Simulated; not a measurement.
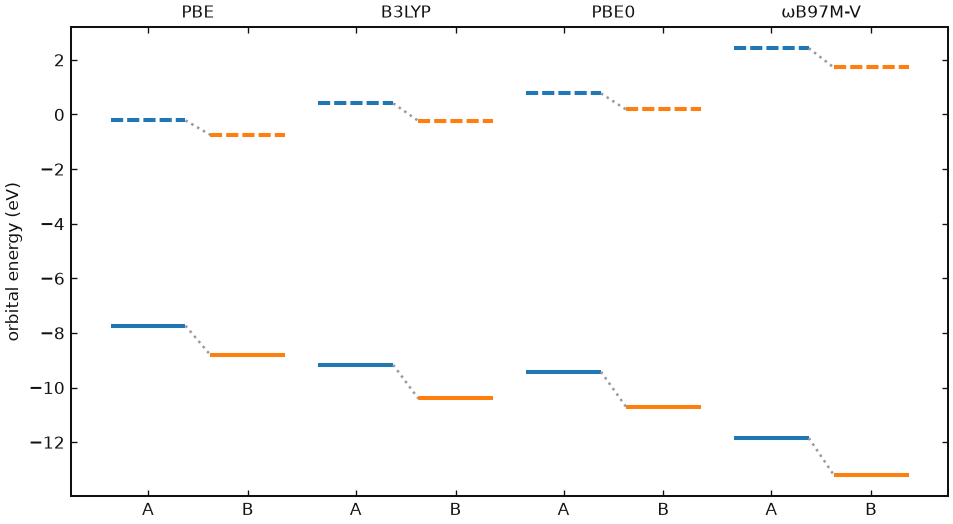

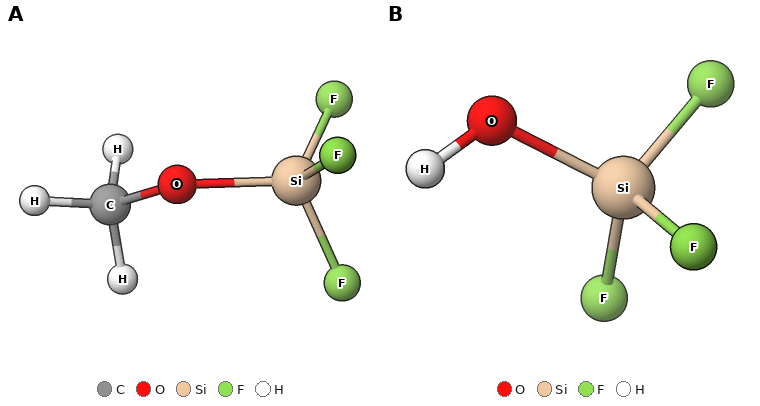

One change: A, CH₃F₃OSi (SMILES CO[Si](F)(F)F), becomes B, SiHOF₃ (SMILES O[Si](F)(F)F). CH₃ on O is replaced by H. HOMO (solid) and LUMO (dashed) computed in def2-TZVPP at PBE0-D4/def2-TZVP geometries, both minima by their frequencies, gas phase. Empty levels above zero depend strongly on the basis.

**What does the change do to HOMO and LUMO?**

PBE: the HOMO falls by 1.07 eV, the LUMO falls by 0.53 eV, and the separation goes from 7.52 to 8.06 eV. B3LYP: the HOMO falls by 1.23 eV, the LUMO falls by 0.64 eV, and the separation goes from 9.58 to 10.17 eV. PBE0: the HOMO falls by 1.28 eV, the LUMO falls by 0.59 eV, and the separation goes from 10.19 to 10.88 eV. ωB97M-V: the HOMO falls by 1.35 eV, the LUMO falls by 0.70 eV, and the separation goes from 14.27 to 14.92 eV.

**Do the functionals agree on the effect?**

They agree on the direction for both levels; the HOMO shift lies between −1.35 and −1.07 eV and the LUMO shift between −0.70 and −0.53 eV, while the separations themselves differ by up to 6.9 eV between functionals.
